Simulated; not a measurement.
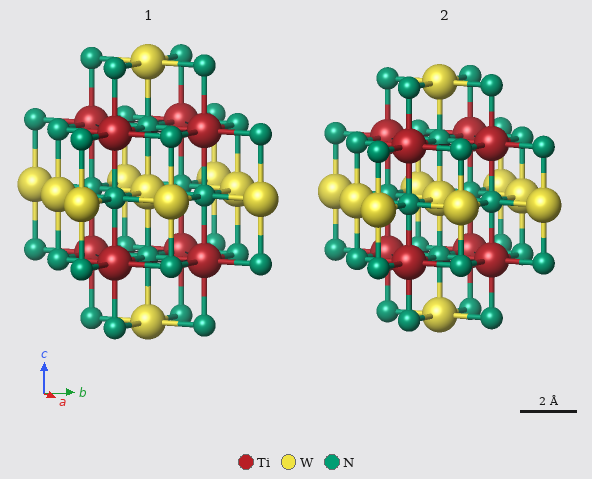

Two geometries of a crystal of TiWN$_{2}$ (a generated structure, set up in P4/mmm) (coarse preliminary run), drawn at one scale. One is the start of a relaxation, the other its converged end. Style: ball-and-stick. Shown: the cell of the calculation, slightly off an axis.

All numbers below come from DFT PBE, scalar-relativistic, plane waves, PAW. Settings: plane-wave cutoff 420 eV; k-point mesh 6 × 6 × 4; occupations gaussian; smearing width 0.1 eV; collinear spin; cell and atoms relaxed; force threshold 0.04 eV/Å; at most 70 steps.

**Which one is relaxed?**

Structure 2 is the relaxed one. No atom moves by more than 0.005 Å relative to the cell. Cell: a = b 3.329 → 3.070 Å (−7.8 %), c 4.708 → 4.215 Å (−10.5 %). Volume −23.9 %. Near-neighbour distances that change, for instance: Ti–W 3.329 → 3.025 Å, Ti–Ti 3.329 → 3.070 Å, W–W 3.329 → 3.070 Å, N–Ti 2.354 → 2.108 Å. The space group stays P4/mmm (No. 123). Over 5 accepted moves (7 points after the start) the energy falls by 599 meV per atom. All forces vanish by symmetry, so only the cell relaxes. The pressure goes from −47.22 to 0.00 GPa. At 2 points the geometry stayed and the basis and grid were re-selected for the new cell (energy shift of 3.0 meV per atom at most each time). The program noted that the starting moments weren't kept.

Run time: the PBE cell relaxation behind this (4 atoms in its input) took 26 s of wall time on one thread of Intel Xeon 6975P-C (Granite Rapids), with a peak memory of 0.41 GiB. The command was `dft run input.yaml --threads 1 --pin off --max-ram 2560MiB --backend cpu --events-out ev --progress --plain --runs-dir out`. The host was shared, so the time is rough. The program was a development build.
